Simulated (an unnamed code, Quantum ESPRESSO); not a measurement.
# NaF(001): dielectric constant from slabs in a field, part 2 of 7

How well do thin films like NaF(001), 5 layers screen a field, with the ions clamped and free?

Quantum ESPRESSO 7.5; plane-wave DFT, PBE, GBRV ultrasoft pseudopotentials; geometry by the unnamed code with PAW datasets.

So far: Set-up; Geometry from the unnamed code, 5 layers.

## (3) SCF with pw.x, 5 layers: no field

The slab without a field is the reference for all differences.

Level of this step: plane-wave DFT, PBE, GBRV ultrasoft pseudopotentials (Quantum ESPRESSO 7.5).

Contents of n5.f0.in:

```
&control
  prefix = 'n5.f0'
  outdir = './out'
  pseudo_dir = './pseudo'
  calculation = 'scf'
  tprnfor = .true.
  tefield = .true.
  dipfield = .true.
/
&system
  ibrav = 0
  nat = 10
  ntyp = 2
  ecutwfc = 40
  ecutrho = 200
  occupations = 'fixed'
  edir = 3
  emaxpos = 0.97
  eopreg = 0.04
  eamp = 0.0
/
&electrons
  conv_thr = 1e-10
  mixing_beta = 0.5
  electron_maxstep = 120
/
ATOMIC_SPECIES
  Na  22.9898  na_pbe_v1.5.uspp.F.UPF
  F   18.9984  f_pbe_v1.4.uspp.F.UPF
CELL_PARAMETERS angstrom
  3.32340187160000 0.00000000000000 0.00000000000000
  0.00000000000000 3.32340187160000 0.00000000000000
  0.00000000000000 0.00000000000000 25.40000000000000
ATOMIC_POSITIONS crystal
  Na  -0.000000000000 0.000000000000 0.315643956391
  F   0.500000000000 0.500000000000 0.314643257751
  Na  0.500000000000 0.500000000000 0.407349630328
  F   -0.000000000000 0.000000000000 0.407508276429
  Na  0.000000000000 0.000000000000 0.499999995190
  F   0.500000000000 0.500000000000 0.500000004652
  Na  0.500000000000 0.500000000000 0.592650361079
  F   0.000000000000 0.000000000000 0.592491731327
  Na  0.000000000000 0.000000000000 0.684356030873
  F   0.500000000000 0.500000000000 0.685356755981
K_POINTS automatic
  8 8 1 0 0 0
```

The run is started by

```sh
$ OMP_NUM_THREADS=1 mpirun -n 8 pw.x -nk 4 -in n5.f0.in > n5.f0.out
```

The log of the run:

```text
Program PWSCF v.7.5 starts
[citation notice left out]

     Parallel version (MPI & OpenMP), running on       8 processor cores
     Number of MPI processes:                 8
     Threads/MPI process:                     1

     MPI processes distributed on     1 nodes
[...]
Current dimensions of program PWSCF are:
     Max number of different atomic species (ntypx) = 10
     Max number of k-points (npk) =  40000
     Max angular momentum in pseudopotentials (lmaxx) =  4
     Presently no symmetry can be used with electric field

     K-points division:     npool     =       4
     R & G space division:  proc/nbgrp/npool/nimage =       2
     Subspace diagonalization in iterative solution of the eigenvalue problem:
     a serial algorithm will be used

     Parallelization info
     --------------------
     sticks:   dense  smooth     PW     G-vecs:    dense   smooth      PW
     Min         310     248     74                45110    32384    5477
     Max         311     249     75                45135    32401    5482
     Sum         621     497    149                90245    64785   10959

     Using Slab Decomposition

     bravais-lattice index     =            0
     lattice parameter (alat)  =       6.2803  a.u.
     unit-cell volume          =    1893.1980 (a.u.)^3
     number of atoms/cell      =           10
     number of atomic types    =            2
     number of electrons       =        80.00
     number of Kohn-Sham states=           40
     kinetic-energy cutoff     =      40.0000  Ry
     charge density cutoff     =     200.0000  Ry
     scf convergence threshold =      1.0E-10
     mixing beta               =       0.5000
     number of iterations used =            8  plain     mixing
     Exchange-correlation=  SLA  PW   PBX  PBC
                           (   1   4   3   4   0   0   0)

     celldm(1)=   6.280319  celldm(2)=   0.000000  celldm(3)=   0.000000
     celldm(4)=   0.000000  celldm(5)=   0.000000  celldm(6)=   0.000000

     crystal axes: (cart. coord. in units of alat)
               a(1) = (   1.000000   0.000000   0.000000 )
               a(2) = (   0.000000   1.000000   0.000000 )
               a(3) = (   0.000000   0.000000   7.642771 )

     reciprocal axes: (cart. coord. in units 2 pi/alat)
               b(1) = (  1.000000  0.000000  0.000000 )
               b(2) = (  0.000000  1.000000  0.000000 )
               b(3) = (  0.000000  0.000000  0.130843 )

     PseudoPot. # 1 for Na read from file:
     ./pseudo/na_pbe_v1.5.uspp.F.UPF
     Pseudo is Ultrasoft, Zval =  9.0
     Generated by new atomic code, or converted to UPF format
     Using radial grid of  819 points,  5 beta functions with:
                l(1) =   0
                l(2) =   0
                l(3) =   1
                l(4) =   1
                l(5) =   2
     Q(r) pseudized with  8 coefficients,  rinner =    1.250   1.250   1.250
                                                       1.250   1.250

     PseudoPot. # 2 for F  read from file:
     ./pseudo/f_pbe_v1.4.uspp.F.UPF
     Pseudo is Ultrasoft, Zval =  7.0
     Generated by new atomic code, or converted to UPF format
     Using radial grid of  799 points,  4 beta functions with:
                l(1) =   0
                l(2) =   0
                l(3) =   1
                l(4) =   1
     Q(r) pseudized with  8 coefficients,  rinner =    0.950   0.950   0.950

     atomic species   valence    mass     pseudopotential
     Na                9.00    22.98980     Na( 1.00)
     F                 7.00    18.99840     F ( 1.00)

     No symmetry found

   Cartesian axes

     site n.     atom                  positions (alat units)
         1        Na     tau(   1) = (   0.0000000   0.0000000   2.4123945  )
         2        F      tau(   2) = (   0.5000000   0.5000000   2.4047464  )
         3        Na     tau(   3) = (   0.5000000   0.5000000   3.1132800  )
         4        F      tau(   4) = (   0.0000000   0.0000000   3.1144925  )
         5        Na     tau(   5) = (   0.0000000   0.0000000   3.8213855  )
         6        F      tau(   6) = (   0.5000000   0.5000000   3.8213856  )
         7        Na     tau(   7) = (   0.5000000   0.5000000   4.5294911  )
         8        F      tau(   8) = (   0.0000000   0.0000000   4.5282787  )
         9        Na     tau(   9) = (   0.0000000   0.0000000   5.2303765  )
        10        F      tau(  10) = (   0.5000000   0.5000000   5.2380249  )

     number of k points=    34
                       cart. coord. in units 2pi/alat
        k(    1) = (   0.0000000   0.0000000   0.0000000), wk =   0.0312500
        k(    2) = (   0.0000000   0.1250000   0.0000000), wk =   0.0625000
        k(    3) = (   0.0000000   0.2500000   0.0000000), wk =   0.0625000
        k(    4) = (   0.0000000   0.3750000   0.0000000), wk =   0.0625000
        k(    5) = (   0.0000000  -0.5000000   0.0000000), wk =   0.0312500
        k(    6) = (   0.1250000   0.0000000   0.0000000), wk =   0.0625000
        k(    7) = (   0.1250000   0.1250000   0.0000000), wk =   0.0625000
        k(    8) = (   0.1250000   0.2500000   0.0000000), wk =   0.0625000
        k(    9) = (   0.1250000   0.3750000   0.0000000), wk =   0.0625000
        k(   10) = (   0.1250000  -0.5000000   0.0000000), wk =   0.0625000
[...]
k(   34) = (  -0.5000000  -0.5000000   0.0000000), wk =   0.0312500

     Dense  grid:    90245 G-vectors     FFT dimensions: (  30,  30, 225)

     Smooth grid:    64785 G-vectors     FFT dimensions: (  25,  25, 200)

     Initial potential from superposition of free atoms

     starting charge      79.9685, renormalised to      80.0000

     negative rho (up, down):  5.922E-04 0.000E+00

     Adding external electric field

     Computed dipole along edir(3) :
        Dipole               -0.0000 Ry au,         -0.0000 Debye
        Dipole field         -0.0000 Ry au,

        Potential amp.        0.0000 Ry
        Total length         46.0791 bohr

     Starting wfcs are   45 randomized atomic wfcs

     Self-consistent Calculation

     iteration #  1     ecut=    40.00 Ry     beta= 0.50
     Davidson diagonalization with overlap
     ethr =  1.00E-02,  avg # of iterations =  1.0

     negative rho (up, down):  2.265E-04 0.000E+00

     Adding external electric field

     Computed dipole along edir(3) :
[...]
total energy              =    -720.98324515 Ry
     estimated scf accuracy    <       0.00538543 Ry

     iteration #  5     ecut=    40.00 Ry     beta= 0.50
[...]
negative rho (up, down):  2.021E-04 0.000E+00

[...]
Dipole                0.0000 Ry au,          0.0000 Debye
[...]
total energy              =    -720.98433489 Ry
     estimated scf accuracy    <       0.00006325 Ry

     iteration #  6     ecut=    40.00 Ry     beta= 0.50
[...]
negative rho (up, down):  2.002E-04 0.000E+00

[...]
Dipole                0.0000 Ry au,          0.0000 Debye
[...]
total energy              =    -720.98417523 Ry
     estimated scf accuracy    <       0.00040708 Ry

     iteration #  7     ecut=    40.00 Ry     beta= 0.50
[...]
negative rho (up, down):  2.090E-04 0.000E+00

[...]
Dipole                0.0000 Ry au,          0.0000 Debye
[...]
total energy              =    -720.98431726 Ry
     estimated scf accuracy    <       0.00011459 Ry

     iteration #  8     ecut=    40.00 Ry     beta= 0.50
[...]
negative rho (up, down):  2.132E-04 0.000E+00

[...]
Dipole                0.0000 Ry au,          0.0000 Debye
[...]
total energy              =    -720.98432045 Ry
     estimated scf accuracy    <       0.00001412 Ry

     iteration #  9     ecut=    40.00 Ry     beta= 0.50
[...]
negative rho (up, down):  2.137E-04 0.000E+00

[...]
Dipole                0.0000 Ry au,          0.0000 Debye
[...]
total energy              =    -720.98432416 Ry
     estimated scf accuracy    <       0.00000016 Ry

     iteration # 10     ecut=    40.00 Ry     beta= 0.50
[...]
negative rho (up, down):  2.141E-04 0.000E+00

[...]
Dipole                0.0000 Ry au,          0.0000 Debye
[...]
total energy              =    -720.98432420 Ry
     estimated scf accuracy    <          9.3E-10 Ry

     iteration # 11     ecut=    40.00 Ry     beta= 0.50
[...]
negative rho (up, down):  2.145E-04 0.000E+00

[...]
Dipole                0.0000 Ry au,          0.0000 Debye
[...]
total energy              =    -720.98432421 Ry
     estimated scf accuracy    <       0.00000001 Ry

     iteration # 12     ecut=    40.00 Ry     beta= 0.50
[...]
negative rho (up, down):  2.148E-04 0.000E+00

[...]
Dipole                0.0000 Ry au,          0.0000 Debye
[...]
End of self-consistent calculation

          k = 0.0000 0.0000 0.0000 (  8033 PWs)   bands (ev):

   -50.9621 -50.9621 -50.6723 -50.6667 -50.6624 -23.0591 -23.0268 -22.8748
   -22.8420 -22.8420 -22.8420 -22.8420 -22.7830 -22.6823 -22.5895 -22.5895
   -22.5732 -22.5732 -22.5575 -22.5575 -22.4266 -22.2528 -22.1839 -22.0790
   -22.0371  -4.6201  -4.4235  -4.0614  -3.8101  -3.8101  -3.7107  -3.7102
    -3.7102  -3.5565  -3.5565  -3.5103  -3.4072  -3.4072  -3.3939  -3.3939

          k = 0.0000 0.1250 0.0000 (  8085 PWs)   bands (ev):

   -50.9616 -50.9616 -50.6714 -50.6661 -50.6622 -23.0844 -23.0446 -22.9677
   -22.9342 -22.8802 -22.8403 -22.8403 -22.8100 -22.6933 -22.6593 -22.5990
   -22.5866 -22.5716 -22.5716 -22.5570 -22.2672 -22.1523 -22.1093 -22.0178
   -21.9820  -4.5886  -4.4433  -4.1537  -3.9401  -3.8230  -3.8037  -3.7487
    -3.7109  -3.6067  -3.5665  -3.5577  -3.5341  -3.4494  -3.4169  -3.4065

          k = 0.0000 0.2500 0.0000 (  8107 PWs)   bands (ev):

   -50.9603 -50.9603 -50.6691 -50.6649 -50.6620 -23.1557 -23.1060 -23.1008
   -23.0770 -23.0071 -22.8540 -22.8362 -22.8361 -22.8033 -22.6358 -22.5964
   -22.5791 -22.5704 -22.5676 -22.5564 -22.0670 -21.9913 -21.9632 -21.8918
   -21.8632  -4.5816  -4.5653  -4.3474  -4.2595  -4.0319  -3.9582  -3.8029
    -3.7835  -3.7118  -3.6598  -3.5957  -3.5330  -3.5261  -3.4409  -3.4366

          k = 0.0000 0.3750 0.0000 (  8134 PWs)   bands (ev):

   -50.9591 -50.9591 -50.6662 -50.6636 -50.6623 -23.2300 -23.2061 -23.1845
   -23.1742 -23.1136 -22.8731 -22.8476 -22.8320 -22.8320 -22.6190 -22.5892
   -22.5746 -22.5698 -22.5636 -22.5576 -21.9192 -21.8748 -21.8421 -21.7851
   -21.7585  -4.7698  -4.7633  -4.5588  -4.4722  -4.3202  -4.0196  -3.7932
    -3.7481  -3.7117  -3.6990  -3.6414  -3.5852  -3.5648  -3.4659  -3.4653

          k = 0.0000-0.5000 0.0000 (  8152 PWs)   bands (ev):

   -50.9586 -50.9585 -50.6643 -50.6631 -50.6631 -23.2597 -23.2435 -23.2239
   -23.2035 -23.1539 -22.8776 -22.8576 -22.8303 -22.8303 -22.6110 -22.5866
   -22.5786 -22.5620 -22.5620 -22.5619 -21.8622 -21.8358 -21.7962 -21.7448
   -21.7180  -4.8693  -4.8550  -4.6770  -4.5568  -4.4411  -3.8668  -3.8578
    -3.7393  -3.7113  -3.7090  -3.6854  -3.6020  -3.5778  -3.4766  -3.4766

          k = 0.1250 0.0000 0.0000 (  8085 PWs)   bands (ev):

   -50.9616 -50.9616 -50.6714 -50.6661 -50.6622 -23.0844 -23.0446 -22.9677
   -22.9342 -22.8802 -22.8403 -22.8403 -22.8100 -22.6933 -22.6593 -22.5990
   -22.5866 -22.5716 -22.5716 -22.5570 -22.2672 -22.1523 -22.1093 -22.0178
   -21.9820  -4.5886  -4.4433  -4.1537  -3.9401  -3.8230  -3.8037  -3.7487
    -3.7109  -3.6067  -3.5665  -3.5577  -3.5341  -3.4494  -3.4169  -3.4065

[...]
highest occupied level (ev):    -3.3939

!    total energy              =    -720.98432421 Ry
     estimated scf accuracy    <          1.2E-11 Ry

     The total energy is the sum of the following terms:
     one-electron contribution =   -5299.72551488 Ry
     hartree contribution      =    2671.07617784 Ry
     xc contribution           =    -119.26555837 Ry
     ewald contribution        =    2026.93057120 Ry
     electric field correction =       0.00000000 Ry

     convergence has been achieved in  12 iterations

     Forces acting on atoms (cartesian axes, Ry/au):

     atom    1 type  1   force =    -0.00000001    0.00000001   -0.00093922
     atom    2 type  2   force =     0.00000001   -0.00000000   -0.00050046
     atom    3 type  1   force =     0.00000001    0.00000001   -0.00005492
     atom    4 type  2   force =    -0.00000000   -0.00000001   -0.00003558
     atom    5 type  1   force =    -0.00000000   -0.00000001   -0.00000001
     atom    6 type  2   force =    -0.00000001    0.00000001   -0.00000004
     atom    7 type  1   force =    -0.00000001   -0.00000000    0.00005501
     atom    8 type  2   force =     0.00000001    0.00000000    0.00003552
     atom    9 type  1   force =     0.00000000    0.00000001    0.00093932
     atom   10 type  2   force =     0.00000000   -0.00000001    0.00050037

     Total force =     0.001508     Total SCF correction =     0.000006

[...]
=------------------------------------------------------------------------------=
   JOB DONE.
=------------------------------------------------------------------------------=
[key lines of the parts left out:]
Dipole field          0.0000 Ry au,
```

Read from the output:

| Property | Result |
| --- | --- |
| free energy | -9809.4915 eV |
| dipole along the normal | 0 e·Å |
| valence top, on the run's zero | -3.394 eV |

The run needed 12 iterations to bring the estimated error under 1e-10 Ry; the largest force on any atom, held or free, is 0.02 eV/Å.

## (4) Potential by pp.x, 5 layers

plot_num = 11 writes the bare and Hartree potential. It leaves out exchange and correlation, which fade slowly, so it flattens close to the surface.

Contents of n5.f0.pot.in:

```
&inputpp
  prefix = 'n5.f0'
  outdir = './out'
  filplot = 'n5.f0.pot.dat'
  plot_num = 11
/
```

The run is started by

```sh
$ OMP_NUM_THREADS=1 mpirun -n 8 pp.x -in n5.f0.pot.in > n5.f0.pot.out
```

The log of the run:

```text
[banner, memory and clock lines left out]
Program POST-PROC v.7.5 starts

          URL

     ./out/n5.f0.save/

     IMPORTANT: XC functional enforced from input :
     Exchange-correlation= PBE
                           (   1   4   3   4   0   0   0)
     Any further DFT definition will be discarded
     Please, verify this is what you really want

     negative rho (up, down):  2.148E-04 0.000E+00

     Adding external electric field

     Computed dipole along edir(3) :
        Dipole                0.0000 Ry au,          0.0000 Debye
        Dipole field          0.0000 Ry au,

        Potential amp.       -0.0000 Ry
        Total length         46.0791 bohr

     Calling punch_plot, plot_num =  11

     Adding external electric field

     Computed dipole along edir(3) :
        Dipole                0.0000 Ry au,          0.0000 Debye
        Dipole field          0.0000 Ry au,

        Potential amp.       -0.0000 Ry
        Total length         46.0791 bohr

     Writing data to file  n5.f0.pot.dat
     Message from routine chdens:
     namelist plot not found or invalid, exiting
```

This step gave:

- slope of the potential above: -2.07e-4 eV/Å
- upper vacuum line continued to the top atoms, over the valence top: 6.798 eV
- slope of the potential below: 1.82e-4 eV/Å
- lower vacuum line continued to the bottom atoms, over the valence top: 6.798 eV
- vacuum level at the upper face over the valence top of the mesh: 6.797 eV
- vacuum level at the lower face over the valence top of the mesh: 6.797 eV

The potential energy, planar mean oscillates, so the rows of the table below give means over windows of 2.37 Å about each position, cut where the curve ends. Its maxima inside the range that stand out by 2 % of the span (Å: eV): 8.0: 26.4, 9.1: 5.91, 10.4: 26.3, 11.5: 5.96, 12.8: 26.3, 13.9: 5.96, 15.0: 26.3, 16.3: 5.91, 17.4: 26.4. Its minima: 7.2: 5.33, 8.8: 5.27, 9.6: 5.29, 11.2: 5.32, 11.9: 5.40, 13.5: 5.40, 14.2: 5.32, 15.8: 5.29, 16.6: 5.27, 18.2: 5.33.

Electrostatic potential energy of an electron, with the sawtooth; zero at the highest filled level of the SCF mesh. Potential energy, planar mean against z; means over each step:

```tsv
z (Å)	potential energy, planar mean (eV)
1.19	6.80
3.56	6.80
5.93	6.66
8.29	13.0
10.67	12.9
13.04	12.9
15.41	12.9
17.77	13.1
20.14	6.78
22.52	6.80
24.89	6.80
```

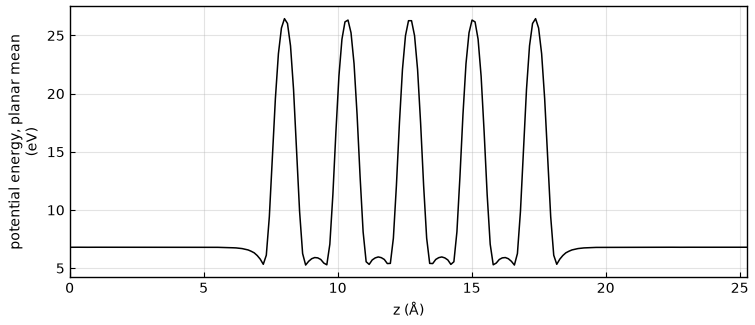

Potential energy, planar mean against z.

The vacuum is flat to 0.2 meV/Å, so its level is well defined. Inside the slab the curve depends on the local part of the pseudopotentials; only the vacuum level has a meaning of its own.

(Continued in part 3 of 7.)

[Logs are printed without paths, hosts, clocks, repeated set-up lines and the standing remarks that a program may print on its own settings, such as how far it seeks lower states.]

[Hosts, paths, dates, database ids (printed as entryN), source tags and the programs' standing remarks are cut or masked in the printed files.]

[Maps of the electrostatic potential energy from the unnamed code leave out the sawtooth potential of an applied field or a dipole correction, so their vacuum need not be flat; planar profiles and work functions include it.]
